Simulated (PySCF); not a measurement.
EPR calculation of AsF$_{4}$

The run: EPR calculation of AsF$_{4}$, multiplicity 2, SMILES F[As](F)(F)F. Method and program: UKS B3LYP, IGLO-III on F, def2-TZVP-core on As, non-relativistic, mean-field spin-orbit, GIAO (PySCF 2.14.0).

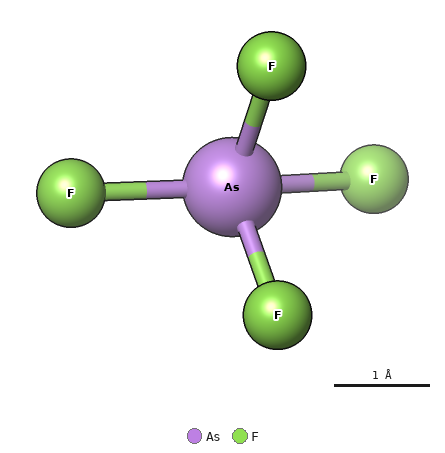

Fig. 1: The structure as given in the input (ball-and-stick view, seen at a tilt).

### The input
```
{"job": {"kind": "epr"}, "charge": 0, "multiplicity": 2}
As     0.137649     0.022234    -0.311452
F      1.432715     1.156894     0.088851
F     -1.094590     0.933059     0.431760
F     -0.965546    -1.067570    -1.159789
F      0.514712    -1.081443     0.929931
```

The first line tells a small driver script what to run in PySCF; the rest is the geometry in Å.

Run as:
```bash
OMP_NUM_THREADS=1 python <driver script> task.json out
```

### Output
```
UKS, coarse grid
  cycle   1  E = -2635.25799412  |g| = 1.63e+00
  cycle   2  E = -2634.60053765  |g| = 1.90e+00
  cycle   3  E = -2635.44135146  |g| = 5.57e-01
  cycle   4  E = -2635.52539843  |g| = 1.39e-01
  cycle   5  E = -2635.52877966  |g| = 5.90e-02
  cycle   6  E = -2635.52973720  |g| = 1.90e-02
  cycle   7  E = -2635.52981993  |g| = 2.36e-03
  cycle   8  E = -2635.52982255  |g| = 7.52e-04
UKS, final grid
  cycle   1  E = -2635.52993472  |g| = 7.42e-04
  cycle   2  E = -2635.52993444  |g| = 1.29e-03
  cycle   3  E = -2635.52993490  |g| = 9.84e-05
  cycle   4  E = -2635.52993491  |g| = 6.33e-05
  cycle   5  E = -2635.52993491  |g| = 3.76e-05
  cycle   6  E = -2635.52993491  |g| = 9.67e-06
E = -2635.52993491 Eh   <S^2> = 0.7537 (exact 0.7500)
g shifts (ppm)      1          2          3
  rmc          -416       -416       -416
  gc             42        134        128
  oz_so       -9973       3034       5285
  total      -10346       2753       4997
hyperfine (MHz)  atom isotope    a_iso     a_fc   dipolar eigenvalues
    0  75As    3769.15    3781.82   -111.25    -74.81    186.07
    1   19F     525.23     515.33   -428.18   -425.94    854.12
    2   19F     118.94     117.77    -93.43    -92.90    186.33
    3   19F     525.01     515.12   -428.01   -425.76    853.77
    4   19F     119.53     118.35    -93.84    -93.33    187.17
```

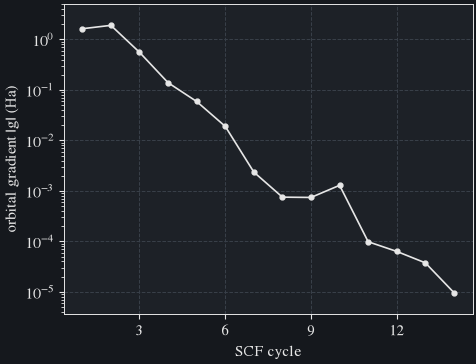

Fig. 2: Convergence of the self-consistent field: orbital gradient |g| against the SCF cycle. All cycles printed in the log are drawn one after another.

### Key numbers

- outcome: converged
- total energy: −2635.529935 hartree
- ⟨S²⟩: 0.754
- isotropic g: 2.0015
- hardware: 1 CPU thread, shared host
- wall time: 75 s
- peak memory: 0.71 GiB

Hardware used: one thread of Arm Neoverse V2. The machine was shared with other jobs.
